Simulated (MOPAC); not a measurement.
Energy and gradient calculation, with input and output: C3H5BClFSi

- system: C3H5BClFSi
- method: PM3, closed shell (MOPAC 23.2.5)

The geometry: force field.

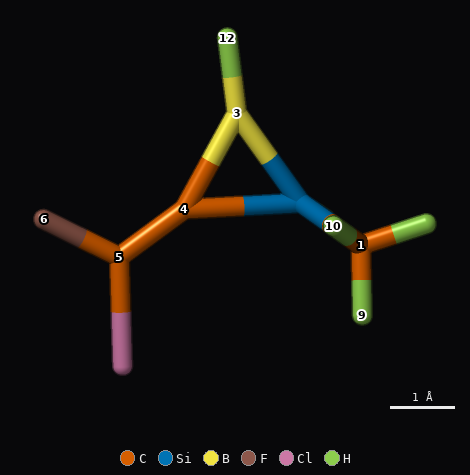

The input geometry (stick view, seen at a tilt; atoms are numbered from 1 in the order of the input).

**The input (job.mop)**
```
DISP BONDS GRADIENTS 1SCF PM3 AUX(PRECISION=6) T=10M THREADS=1
C3H5BClFSi gradient

C     -1.859000 +1     0.186800 +1    -0.236800 +1
Si    -0.453800 +1    -0.914700 +1    -0.015800 +1
B      0.435100 +1    -0.677200 +1     1.514600 +1
C      1.160900 +1     0.012500 +1     0.106700 +1
C      2.040300 +1     0.706600 +1    -0.503000 +1
F      3.078200 +1     1.212900 +1     0.239600 +1
Cl     1.978300 +1     1.036300 +1    -2.204000 +1
H     -2.802700 +1    -0.284700 +1     0.016200 +1
H     -1.954200 +1     0.565900 +1    -1.268200 +1
H     -1.789600 +1     1.127500 +1     0.421100 +1
H     -0.337800 +1    -2.169900 +1    -0.743900 +1
H      0.581200 +1    -0.857300 +1     2.707500 +1
```

Machine: 1 thread of Arm Neoverse N1, 16 GiB of memory available, shared host.

Run as:
```bash
mopac job.mop
```

**Output**
```
MOPAC v23.2.5
PM3 CALCULATION RESULTS

 *  PM3        - The PM3 Hamiltonian to be used
 *  1SCF       - DO 1 SCF AND THEN STOP
 *  THREADS=1  - MULTI-THREADING NOT USED
 *  AUX        - OUTPUT AUXILIARY INFORMATION
 *  GRADIENTS  - ALL GRADIENTS TO BE PRINTED
 *  DISP       - PRINT DISPERSION AND HYDROGEN BOND ENERGIES
 *  BONDS      - FINAL BOND-ORDER MATRIX TO BE PRINTED
DISP BONDS GRADIENTS 1SCF PM3 AUX(PRECISION=6) T=10M THREADS=1
 C3H5BClFSi gradient

   ATOM   CHEMICAL          X               Y               Z
  NUMBER   SYMBOL      (ANGSTROMS)     (ANGSTROMS)     (ANGSTROMS)

     1       C         -1.85900000  *   0.18680000  *  -0.23680000  *
     2      Si         -0.45380000  *  -0.91470000  *  -0.01580000  *
     3       B          0.43510000  *  -0.67720000  *   1.51460000  *
     4       C          1.16090000  *   0.01250000  *   0.10670000  *
     5       C          2.04030000  *   0.70660000  *  -0.50300000  *
     6       F          3.07820000  *   1.21290000  *   0.23960000  *
     7      Cl          1.97830000  *   1.03630000  *  -2.20400000  *
     8       H         -2.80270000  *  -0.28470000  *   0.01620000  *
     9       H         -1.95420000  *   0.56590000  *  -1.26820000  *
    10       H         -1.78960000  *   1.12750000  *   0.42110000  *
    11       H         -0.33780000  *  -2.16990000  *  -0.74390000  *
    12       H          0.58120000  *  -0.85730000  *   2.70750000  *

          CARTESIAN COORDINATES

    NO.       ATOM           X           Y           Z

     1         C         -1.8590      0.1868     -0.2368
     2        Si         -0.4538     -0.9147     -0.0158
     3         B          0.4351     -0.6772      1.5146
     4         C          1.1609      0.0125      0.1067
     5         C          2.0403      0.7066     -0.5030
     6         F          3.0782      1.2129      0.2396
     7        Cl          1.9783      1.0363     -2.2040
     8         H         -2.8027     -0.2847      0.0162
     9         H         -1.9542      0.5659     -1.2682
    10         H         -1.7896      1.1275      0.4211
    11         H         -0.3378     -2.1699     -0.7439
    12         H          0.5812     -0.8573      2.7075

           Empirical Formula: C3 H5 Si B F Cl  =    12 atoms

      MOLECULAR POINT GROUP   :   C1

      RHF CALCULATION, NO. OF DOUBLY OCCUPIED LEVELS = 19

 -------------------------------------------------------------------------------
 DISP BONDS GRADIENTS 1SCF PM3 AUX(PRECISION=6) T=10M THREADS=1
 C3H5BClFSi gradient

     1SCF WAS SPECIFIED, SO BFGS WAS NOT USED
     SCF FIELD WAS ACHIEVED

                              PM3 CALCULATION

          FINAL HEAT OF FORMATION =         33.45225 KCAL/MOL =     139.96422 KJ/MOL

          TOTAL ENERGY            =     -31231.31638 KCAL/MOL = ELECTRONIC ENERGY + CORE-CORE REPULSION
          ENERGY OF ATOMS         =      31264.76864 KCAL/MOL
                              SUM =         33.45225 KCAL/MOL
          DISPERSION ENERGY       =          0.00000 KCAL/MOL
                              SUM =         33.45225 KCAL/MOL = FINAL HEAT OF FORMATION

          TOTAL ENERGY            =      -1354.31806 EV
          ELECTRONIC ENERGY       =      -4313.30680 EV
          CORE-CORE REPULSION     =       2958.98874 EV
          COSMO AREA              =        162.07 SQUARE ANGSTROMS
          COSMO VOLUME            =        160.78 CUBIC ANGSTROMS

          GRADIENT NORM           =        224.01303          =       64.66699 PER ATOM
          IONIZATION POTENTIAL    =          9.695391 EV
          HOMO LUMO ENERGIES (EV) =         -9.695 -0.472
          NO. OF FILLED LEVELS    =         19
          MOLECULAR WEIGHT        =        134.4194         POINT GROUP:  C1

          MOLECULAR DIMENSIONS (Angstroms)

            Atom       Atom       Distance
            H     8    F     6     6.07270
            H    12   Cl     7     5.19357
            H    11    H    10     3.74457

          SCF CALCULATIONS        =          1

          WALL-CLOCK TIME         =      0.016 SECONDS
          COMPUTATION TIME        =      0.016 SECONDS

          LARGEST ATOMIC GRADIENTS

          Atom     Label                     Cartesian Gradients           Cartesian Coordinates       |Gradient|
                                           X          Y          Z        X          Y          Z

             4       C                 119.212     88.557    -92.609    1.16090    0.01250    0.10670    175.015
             5       C                 -73.580    -44.747     -6.452    2.04030    0.70660   -0.50300     86.359
            12       H                  -9.586    -18.784     45.753    0.58120   -0.85730    2.70750     50.379
             2      Si                 -43.597    -19.535     -9.720   -0.45380   -0.91470   -0.01580     48.752
             1       C                  15.129    -42.809     -7.073   -1.85900    0.18680   -0.23680     45.952
             6       F                  14.261      0.376     41.479    3.07820    1.21290    0.23960     43.864
             3       B                 -22.959     -5.588     28.531    0.43510   -0.67720    1.51460     37.045
            10       H                   0.658     28.878     18.865   -1.78960    1.12750    0.42110     34.500
             7      Cl                  -9.690     -2.384    -15.922    1.97830    1.03630   -2.20400     18.791
            11       H                   3.521      9.908      3.129   -0.33780   -2.16990   -0.74390     10.971

       FINAL  POINT  AND  DERIVATIVES

   PARAMETER     ATOM    TYPE            VALUE        GRADIENT
      1          1  C    CARTESIAN X    -1.859000     15.129179  KCAL/ANGSTROM
      2          1  C    CARTESIAN Y     0.186800    -42.809108  KCAL/ANGSTROM
      3          1  C    CARTESIAN Z    -0.236800     -7.073140  KCAL/ANGSTROM
      4          2 Si    CARTESIAN X    -0.453800    -43.596788  KCAL/ANGSTROM
      5          2 Si    CARTESIAN Y    -0.914700    -19.535386  KCAL/ANGSTROM
      6          2 Si    CARTESIAN Z    -0.015800     -9.719962  KCAL/ANGSTROM
      7          3  B    CARTESIAN X     0.435100    -22.959215  KCAL/ANGSTROM
      8          3  B    CARTESIAN Y    -0.677200     -5.587857  KCAL/ANGSTROM
      9          3  B    CARTESIAN Z     1.514600     28.530915  KCAL/ANGSTROM
     10          4  C    CARTESIAN X     1.160900    119.211950  KCAL/ANGSTROM
     11          4  C    CARTESIAN Y     0.012500     88.557134  KCAL/ANGSTROM
     12          4  C    CARTESIAN Z     0.106700    -92.608740  KCAL/ANGSTROM
     13          5  C    CARTESIAN X     2.040300    -73.579787  KCAL/ANGSTROM
     14          5  C    CARTESIAN Y     0.706600    -44.746865  KCAL/ANGSTROM
     15          5  C    CARTESIAN Z    -0.503000     -6.452141  KCAL/ANGSTROM
     16          6  F    CARTESIAN X     3.078200     14.260617  KCAL/ANGSTROM
     17          6  F    CARTESIAN Y     1.212900      0.375703  KCAL/ANGSTROM
     18          6  F    CARTESIAN Z     0.239600     41.479265  KCAL/ANGSTROM
     19          7 Cl    CARTESIAN X     1.978300     -9.690034  KCAL/ANGSTROM
     20          7 Cl    CARTESIAN Y     1.036300     -2.384125  KCAL/ANGSTROM
     21          7 Cl    CARTESIAN Z    -2.204000    -15.922373  KCAL/ANGSTROM
     22          8  H    CARTESIAN X    -2.802700      8.121204  KCAL/ANGSTROM
     23          8  H    CARTESIAN Y    -0.284700      3.399061  KCAL/ANGSTROM
     24          8  H    CARTESIAN Z     0.016200     -1.952234  KCAL/ANGSTROM
     25          9  H    CARTESIAN X    -1.954200     -1.489008  KCAL/ANGSTROM
     26          9  H    CARTESIAN Y     0.565900      2.730134  KCAL/ANGSTROM
     27          9  H    CARTESIAN Z    -1.268200     -4.028551  KCAL/ANGSTROM
     28         10  H    CARTESIAN X    -1.789600      0.657525  KCAL/ANGSTROM
     29         10  H    CARTESIAN Y     1.127500     28.877619  KCAL/ANGSTROM
     30         10  H    CARTESIAN Z     0.421100     18.864884  KCAL/ANGSTROM
     31         11  H    CARTESIAN X    -0.337800      3.520538  KCAL/ANGSTROM
     32         11  H    CARTESIAN Y    -2.169900      9.907914  KCAL/ANGSTROM
     33         11  H    CARTESIAN Z    -0.743900      3.129174  KCAL/ANGSTROM
     34         12  H    CARTESIAN X     0.581200     -9.586181  KCAL/ANGSTROM
     35         12  H    CARTESIAN Y    -0.857300    -18.784223  KCAL/ANGSTROM
     36         12  H    CARTESIAN Z     2.707500     45.752903  KCAL/ANGSTROM

   ATOM   CHEMICAL          X               Y               Z
  NUMBER   SYMBOL      (ANGSTROMS)     (ANGSTROMS)     (ANGSTROMS)

     1       C         -1.85900000  *   0.18680000  *  -0.23680000  *
     2      Si         -0.45380000  *  -0.91470000  *  -0.01580000  *
     3       B          0.43510000  *  -0.67720000  *   1.51460000  *
     4       C          1.16090000  *   0.01250000  *   0.10670000  *
     5       C          2.04030000  *   0.70660000  *  -0.50300000  *
     6       F          3.07820000  *   1.21290000  *   0.23960000  *
     7      Cl          1.97830000  *   1.03630000  *  -2.20400000  *
     8       H         -2.80270000  *  -0.28470000  *   0.01620000  *
     9       H         -1.95420000  *   0.56590000  *  -1.26820000  *
    10       H         -1.78960000  *   1.12750000  *   0.42110000  *
    11       H         -0.33780000  *  -2.16990000  *  -0.74390000  *
    12       H          0.58120000  *  -0.85730000  *   2.70750000  *

                             CARTESIAN COORDINATES

   1    C       -1.859000000     0.186800000    -0.236800000
   2   Si       -0.453800000    -0.914700000    -0.015800000
   3    B        0.435100000    -0.677200000     1.514600000
   4    C        1.160900000     0.012500000     0.106700000
   5    C        2.040300000     0.706600000    -0.503000000
   6    F        3.078200000     1.212900000     0.239600000
   7   Cl        1.978300000     1.036300000    -2.204000000
   8    H       -2.802700000    -0.284700000     0.016200000
   9    H       -1.954200000     0.565900000    -1.268200000
  10    H       -1.789600000     1.127500000     0.421100000
  11    H       -0.337800000    -2.169900000    -0.743900000
  12    H        0.581200000    -0.857300000     2.707500000

           Empirical Formula: C3 H5 Si B F Cl  =    12 atoms

      MOLECULAR POINT GROUP   :   C1

                  EIGENVALUES
 -55.09021 -31.79833 -29.26223 -24.38049 -21.31581 -18.21215 -17.58771 -16.96538
 -16.34738 -14.97968 -14.26780 -14.13069 -13.16221 -12.68756 -11.61174 -10.91286
 -10.42226  -9.89168  -9.69539  -0.47185   0.10019   0.26486   0.80844   1.12177
   1.82068   2.07080   2.78959   3.92492   4.08405   4.17797   4.21695   4.25467
   5.38938

              NET ATOMIC CHARGES AND DIPOLE CONTRIBUTIONS

  ATOM NO.   TYPE          CHARGE      No. of ELECS.   s-Pop       p-Pop
    1          C          -0.242102        4.2421     1.14495     3.09715
    2         Si           0.513432        3.4866     0.91819     2.56838
    3          B          -0.092460        3.0925     1.13572     1.95674
    4          C          -0.494769        4.4948     1.22174     3.27302
    5          C           0.141823        3.8582     1.19179     2.66638
    6          F          -0.113486        7.1135     1.78447     5.32902
    7         Cl           0.058500        6.9415     1.98017     4.96133
    8          H           0.062559        0.9374     0.93744
    9          H           0.066351        0.9336     0.93365
   10          H           0.062622        0.9374     0.93738
   11          H          -0.034218        1.0342     1.03422
   12          H           0.071749        0.9283     0.92825
 DIPOLE           X         Y         Z       TOTAL
 POINT-CHG.    -3.389    -1.595    -1.000     3.877
 HYBRID         0.740     0.738     0.425     1.128
 SUM           -2.649    -0.857    -0.575     2.843

          ATOMIC ORBITAL ELECTRON POPULATIONS

     Atom    s        px        py        pz
    1  C   1.14495   1.02791   1.02843   1.04082
    2 Si   0.91819   0.79085   0.88528   0.89224
    3  B   1.13572   0.73325   0.32836   0.89513
    4  C   1.22174   1.04976   1.03432   1.18894
    5  C   1.19179   0.87434   0.92891   0.86313
    6  F   1.78447   1.64510   1.89056   1.79336
    7 Cl   1.98017   1.97660   1.93959   1.04514
    8  H   0.93744
    9  H   0.93365
   10  H   0.93738
   11  H   1.03422
   12  H   0.92825

          BONDING CONTRIBUTION OF EACH M.O.

  0.1621  1.7057  1.8915  1.7575  1.6688  0.5437  0.8558  0.3817  1.8861  1.8688
  1.3602  1.9523  1.9538  1.8881  0.9058  0.1872  1.9326  1.1976  1.8102 -1.1676
 -1.9966 -1.9094 -2.1573 -1.8670 -1.5006 -1.7098 -1.8827 -1.9681 -1.9563 -1.9606
 -1.9755 -1.9675 -1.8906

            (VALENCIES)   BOND ORDERS

     1  C     (3.972)     2 Si 0.981    10  H 0.981     8  H 0.978     9  H 0.978     3  B 0.022     5  C 0.016

     2 Si     (3.902)     3  B 0.999     1  C 0.981    11  H 0.947     4  C 0.906     6  F 0.018     5  C 0.012
                         12  H 0.012

     3  B     (3.078)     2 Si 0.999    12  H 0.976     4  C 0.974     5  C 0.049     1  C 0.022    11  H 0.018
                          7 Cl 0.018

     4  C     (3.882)     5  C 1.874     3  B 0.974     2 Si 0.906     7 Cl 0.052     6  F 0.046

     5  C     (3.906)     4  C 1.874     7 Cl 0.973     6  F 0.965     3  B 0.049     1  C 0.016    11  H 0.014
                          2 Si 0.012

     6  F     (1.087)     5  C 0.965     4  C 0.046     7 Cl 0.045     2 Si 0.018

     7 Cl     (1.101)     5  C 0.973     4  C 0.052     6  F 0.045     3  B 0.018

     8  H     (0.996)     1  C 0.978

     9  H     (0.996)     1  C 0.978

    10  H     (0.996)     1  C 0.981

    11  H     (0.999)     2 Si 0.947     3  B 0.018     5  C 0.014

    12  H     (0.995)     3  B 0.976     2 Si 0.012

 *                    *
 * JOB ENDED NORMALLY *
 *                    *

 TOTAL JOB TIME:             0.02 SECONDS

 == MOPAC DONE ==
```

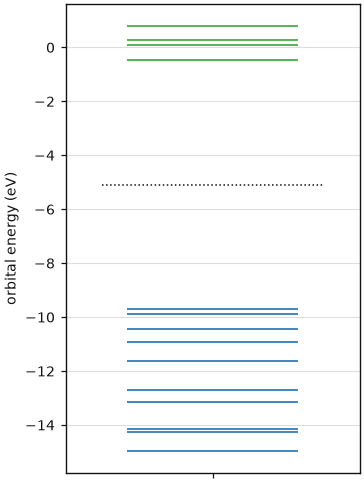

Orbital energies near the frontier; the dotted line parts filled from empty levels, and levels within 0.02 eV of each other stand side by side. Highest filled −9.70 eV, lowest empty −0.47 eV, 9.23 eV apart.

**Results in brief**

```tsv
quantity	value
outcome	converged
total energy	−49.770271 hartree
dispersion energy	0.000000 hartree
heat of formation	33.45 kcal/mol
basis functions	33
largest force	7.589 eV/Å
HOMO	−9.70 eV
LUMO	−0.47 eV
dipole moment	2.84 D
peak memory	0.12 GiB
```

**Notes**

MOPAC's energies along a path are heats of formation.
